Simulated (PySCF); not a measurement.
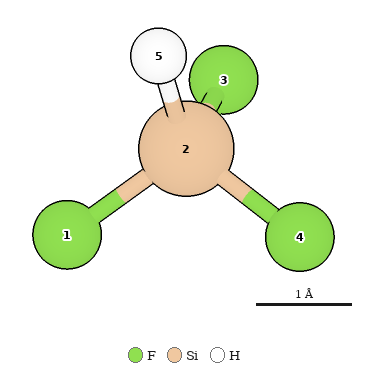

*The structure (ball-and-stick view, seen at a tilt; atoms are numbered from 1 in the order of the input).*

Bond lengths as drawn: F–Si 1.57 Å and H–Si 1.46 Å.

# SiHF3: polarizability calculation

System: SiHF3, SMILES F[SiH](F)F.
Method: SVWN5/x2c-SVPall, RKS, sfX2C (PySCF 2.14.0).

The geometry comes from this level: PBE0-D4/def2-TZVP.

The input (input.py)
```python
# F[SiH](F)F
import numpy
from pyscf import gto, dft
from pyscf.prop.polarizability import rks

molecule = gto.M(
    atom='input.xyz',
    verbose=3,
    basis='x2c-svpall',
    max_memory=1860,
)

myscf = dft.RKS(molecule)
myscf.xc = 'svwn'
myscf = myscf.sfx2c1e()
myscf.conv_tol = 1e-10
myscf.grids.level = 4
myscf.kernel()
if not myscf.converged:
    myscf = myscf.newton().run(myscf.mo_coeff, myscf.mo_occ)

energy = myscf.e_tot
print(f'total energy: {energy:.8f} hartree')
pol = rks.Polarizability(myscf)
alpha = pol.polarizability()
print('isotropic polarizability %.4f bohr^3' % (numpy.trace(alpha) / 3))
alpha_w = pol.polarizability_with_freq(freq=0.0774)
```

File input.xyz
```
5
F3HSi
F     -0.447100    -0.082200     1.491300
Si     0.040700     0.001700    -0.001800
F     -0.597100     1.281400    -0.657200
F     -0.495900    -1.263300    -0.767200
H      1.499400     0.062400    -0.065100
```

Run on 1 thread of Arm Neoverse V2, 24 GiB of memory available, shared host.

Command:
```bash
OMP_NUM_THREADS=1 python input.py
```

The program's output
```
converged SCF energy = -587.262951852643
total energy: -587.26295185 hartree
isotropic polarizability 18.6034 bohr^3
```

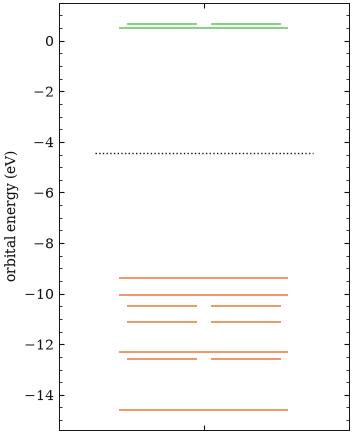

*Orbital energies near the frontier; the dotted line parts filled from empty levels, and levels within 0.02 eV of each other stand side by side.*

Highest filled −9.40 eV, lowest empty 0.51 eV, 9.91 eV apart.

Summary

```csv
quantity,value
outcome,converged
total energy,−587.262952 hartree
basis functions,65
HOMO,−9.40 eV
LUMO,0.51 eV
dipole moment,1.20 D
wall time,1.9 min
peak memory,0.25 GiB
```
